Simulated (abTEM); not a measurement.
# Intensity of 1 −1 0 against tilt in CaCl₂

CaCl₂ in the tetragonal space group P4₂/mnm, with a = 6.430 Å and c = 4.227 Å. A beam of 200 keV electrons is tilted in steps through the Bragg condition of 1 −1 0 (1.0 on the axis, a tilt of 2.76 mrad), in a multislice simulation (abTEM) with the atoms at rest. It is also turned 55 mrad off the zone axis [110], so that at the Bragg condition 75 % or more of the intensity stays in the row of reflections through the direct beam and 1 −1 0.

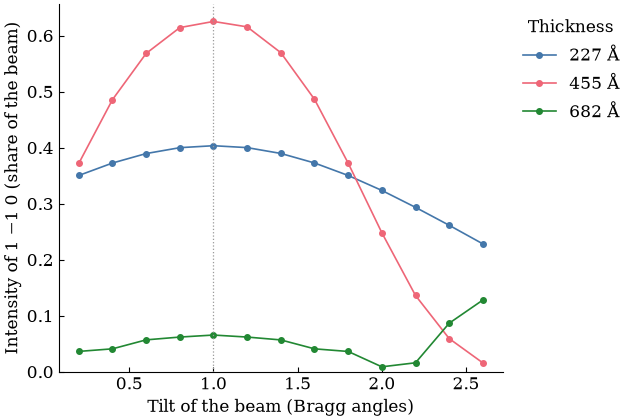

Behind 227 Å the curve is a single broad hump of 40 %. Behind 682 Å the highest value shown is 13 %, at 2.6 Bragg angles. The potential includes the change by bonding. With free atoms alone the curve for 682 Å would differ by up to 13 % of its highest value; such differences let electron diffraction measure bonding. The structure is taken as given: this run doesn't tell whether it is the form that the compound takes at room conditions.

Measured cost: 27 s on 1 thread of AMD EPYC 9B45 (Zen 5), shared host (abTEM, rocking curves, CaCl2).
